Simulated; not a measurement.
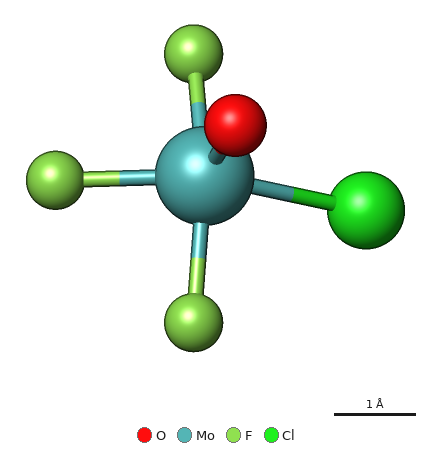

MoOClF3, before the relaxation. A ball-and-stick model, seen at a tilt.

The start comes from PBE-D4/def2-SVP.

Level of theory: RKS PBE0-D4/def2-TZVP.

Input
```yaml
crystal:
  periodic: [false, false, false]
  atoms:
    - {symbol: O, position_ang: [-0.851559, 0.014618, -1.502893]}
    - {symbol: Mo, position_ang: [-0.009597, -0.064381, -0.068812]}
    - {symbol: F, position_ang: [-1.298612, -0.632683, 1.141756]}
    - {symbol: F, position_ang: [0.663640, -1.787282, 0.093905]}
    - {symbol: F, position_ang: [1.720198, 0.384964, -0.574586]}
    - {symbol: Cl, position_ang: [-0.181870, 2.020766, 0.864530]}
basis:
  gaussian: {orbitals: def2-TZVP}
hamiltonian: {xc: pbe0, dispersion: d4}
relax: {f_tol: 0.005, max_steps: 150}
```

Question: Predict the outcome.

Answer: After 4 geometry steps the energy has fallen by 1.38 kcal/mol. Largest force component: 1.5 eV/Å at the start, 0.002 eV/Å at the end. The largest move after the best rigid fit is that of Cl6, 0.037 Å. By element the largest moves are Cl 0.037 Å, F 0.027 Å, O 0.016 Å, Mo 0.010 Å. Among the contacts that change: Mo2–Cl6 2.291 → 2.257 Å, O1–Mo2 1.665 → 1.639 Å, Mo2–F3 1.857 → 1.837 Å. The run took of the order of 90 core-seconds on a shared host.

History of the run:

```
step  E − E(0), kcal/mol  largest force component, eV/Å
   0                0.00                         1.5130
   1               -1.32                         0.2490
   2               -1.38                         0.0604
   3               -1.38                         0.0148
   4               -1.38                         0.0020
```

Final geometry:

```xyz
6

O    -0.8439    0.0161   -1.4885
Mo   -0.0148   -0.0629   -0.0771
F    -1.2822   -0.6230    1.1288
F     0.6591   -1.7619    0.1008
F     1.6990    0.3820   -0.5661
Cl   -0.1749    1.9858    0.8560
```
